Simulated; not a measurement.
# CdF2 monolayer (1T): vibrational entropy S against temperature, fitted and tested on a withheld row

System: CdF2 monolayer (1T), 1 Cd and 2 F in the cell. Cell as run: a = 3.440, b = 3.440, c = 27.600 Å, angles 90.0, 90.0, 120.0°, 3 atoms. From the study “CdF2 monolayer (1T): from the cell to its phonons”.

Method: DFT LDA, scalar-relativistic, plane waves, PAW; PAW set soft_1. Settings shared by all rows: cutoff 420 eV, 12×12×1 k-mesh, 6×6×1 q-mesh, fixed occupations, PAW set soft 1. Values taken over the cell's volume include its vacuum. The program's warnings: phonon interpolation lacks quadrupole term and symmetry narrowed by fft grid. Without the field, the optical modes at Γ span 257 to 325 cm⁻¹. In a sheet or slab the interpolated bending branch near Γ is rough, since the rotational sum rule isn't imposed. The starting cell was built on a prototype and not taken from a measurement. These are harmonic frequencies at zero temperature: anharmonic shifts, linewidths and thermal expansion are left out.

Harmonic thermodynamic functions per atom, from the density of states. Interpolated from a 6×6×1 q mesh.

Computed values, one withheld:

| temperature (K) | vibrational entropy S (J/mol-atom/K) |
| --- | --- |
| 0 | 0.00 |
| 100 | 10.51 |
| 200 | 21.36 |
| 300 | 29.81 |
| 400 | 36.35 |
| 500 | ? |
| 600 | 45.98 |
| 700 | 49.72 |
| 800 | 52.99 |
| 900 | 55.88 |
| 1000 | 58.47 |

**Question.** What vibrational entropy S should the row at temperature = 500 K hold? Fit a suitable law to the other rows.

**Law.** At high temperature the harmonic entropy is S = 3R [ln(T/θ₀) + 1] + b/T², with kθ₀ the geometric mean of ħω, so S − 3R ln T is a straight line in 1/T² (3R = 24.943 J/(mol K), T in K). Only rows from 300 K up are used. In symbols, S − 3R ln T = c0 + c1 (10⁴/T²), with vibrational entropy S in J/mol-atom/K.

**Fit.** Least squares on 7 rows: the means are 0.0371096 for 10⁴/T² and -113.457 for S − 3R ln T; the sums about the means are Sxx = 0.00829651 and Sxy = 0.112554. So c1 = Sxy/Sxx = 13.5664 and c0 = -113.457 − c1 × 0.0371096 = -113.961.

| temperature (K) | 10⁴/T² | S − 3R ln T | computed | fit | computed − fit |
| --- | --- | --- | --- | --- | --- |
| 300 | 0.11111 | -112.4617 | 29.81 | 29.818 | -0.008 |
| 400 | 0.0625 | -113.0975 | 36.35 | 36.334 | 0.016 |
| 600 | 0.027778 | -113.5812 | 45.98 | 45.977 | 0.003 |
| 700 | 0.020408 | -113.6862 | 49.72 | 49.722 | -0.002 |
| 800 | 0.015625 | -113.7469 | 52.99 | 52.988 | 0.002 |
| 900 | 0.012346 | -113.7949 | 55.88 | 55.881 | -0.001 |
| 1000 | 0.01 | -113.8329 | 58.47 | 58.478 | -0.008 |

The intercept is 3R (1 − ln θ₀), so θ₀ = exp(1 − c0/3R) = 262 K, or 182 cm⁻¹.

**Prediction.** At temperature = 500 K, 10⁴/T² = 0.04, the fit gives S − 3R ln T = -113.4183, so the law predicts 41.595 J/mol-atom/K. The computed value is 41.61 J/mol-atom/K, 0.015 above the prediction (under 0.1 % of it). The row lies between fitted rows, so this is an interpolation.

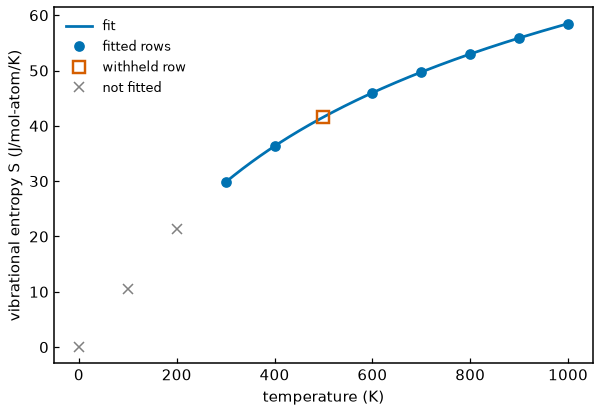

The rows, the fitted law and the withheld row.

The run (DFPT phonons, LDA, CdF2, 3 atoms, k-mesh 12×12×1, cutoff 420 eV, q-mesh 6×6×1) took 11 min on 4 threads of Arm Neoverse V1, shared host.

[Hosts, paths, dates, database ids (printed as entryN), source tags and the programs' standing remarks are cut or masked in the printed files.]
